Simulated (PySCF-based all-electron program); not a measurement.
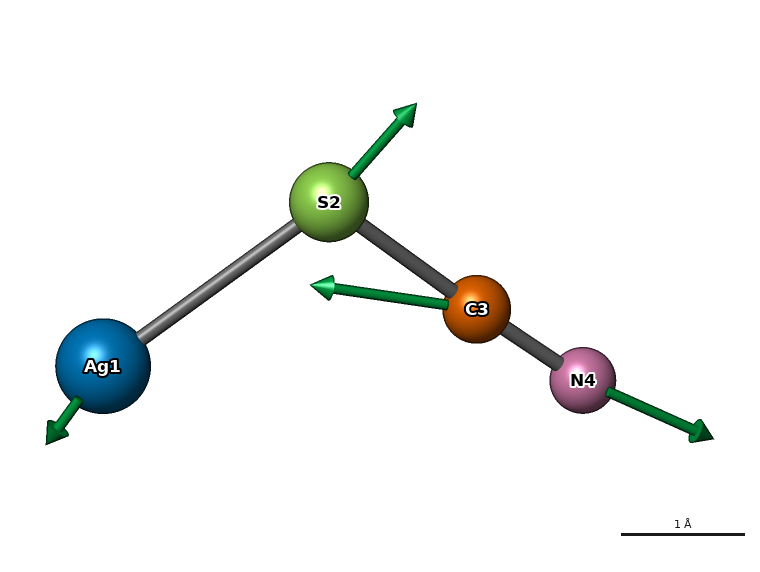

Arrows show the forces on the atoms, 3 Å of arrow for 1 eV/Å; forces under a tenth of the largest aren't drawn. Charge 0, singlet. Level of theory: PBE, all-electron, scalar-relativistic (Koelling-Harmon), large uncontracted Gaussian sets (PySCF-based all-electron program).

**On which atom is the force largest, and how large is it?**

On C3: 0.40 eV/Å.

**Which bond do the forces act along most?**

C3–N4, now 1.170 Å: the forces push its atoms apart, so a first step downhill lengthens it.

List the force components in the frame of the picture (x right, y up, z towards the viewer), in eV/Å.

```csv
atom,Fx,Fy,Fz
Ag1,−0.09,−0.13,−0.06
S2,0.18,0.20,0.08
C3,−0.38,0.06,0.11
N4,0.29,−0.13,−0.14
```
